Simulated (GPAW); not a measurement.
Bi (buckled honeycomb monolayer), treated twice.

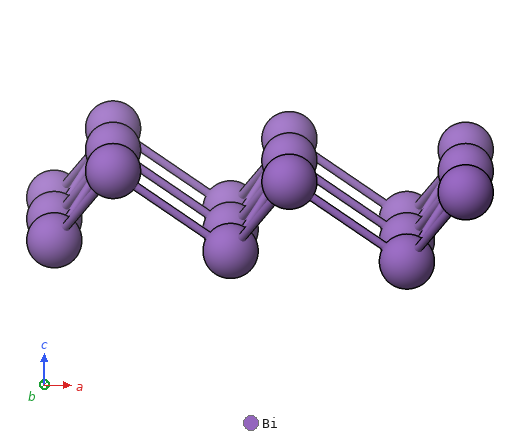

The structure (bismuth purple). 3×3×1 cells are drawn.

The cell holds 2 atoms: 2 Bi. Cell: a = 4.353 Å, b = 4.353 Å, c = 12.600 Å, α = 90.0°, β = 90.0°, γ = 120.0°. Vacuum lies along c.

```xyz
2
Lattice="4.3533 0.0000 0.0000 -2.1767 3.7701 0.0000 0.0000 0.0000 12.6000" Properties=species:S:1:pos:R:3
Bi    0.0000    2.5134    5.4415
Bi    2.1767    1.2567    7.1585
```

The structure was relaxed with PBE. The runs that relaxed it are not among those shown. Spin-orbit coupling is left out unless a run names it.

The first (GPAW, one-shot HSE06 on PBE, PAW, 6×6×1 mesh, static) moved the gap on the mesh from 0.61 eV to 0.99 eV.

Question: What gap does the second give (GPAW, one-shot PBE0 on PBE, PAW, 6×6×1 mesh, static)?

1.54 eV, that is +0.55 eV from the first. A hybrid holds a fixed share of exchange, and no screening is computed.

Measured cost of this study's runs, whether or not they are used above (GPAW, Bi, 2 atoms, cutoff 450 eV), all on 4 MPI ranks of Arm Neoverse V1, shared host:

| run | level | k-mesh | wall time |
| --- | --- | --- | --- |
| SCF | PBE | 9×9×1 | 10 s |
| hybrid levels | HSE06 on PBE | 6×6×1 | 3.8 s |
| hybrid levels | PBE0 on PBE | 6×6×1 | 3.8 s |

Each time is that of one step. Some steps read the files of earlier runs, which need not all be listed here.

[Paths, hosts, dates, memory and timing lines, banners, echoed tables and standing remarks are left out of the program output.]

[Logs are printed without paths, hosts, clocks, repeated set-up lines and the standing remarks that a program may print on its own settings, such as how far it seeks lower states.]

[Runs of the session that timed out or met a known fault of the program may be left out.]

[Hosts, paths, dates, database ids (printed as entryN), source tags and the programs' standing remarks are cut or masked in the printed files.]
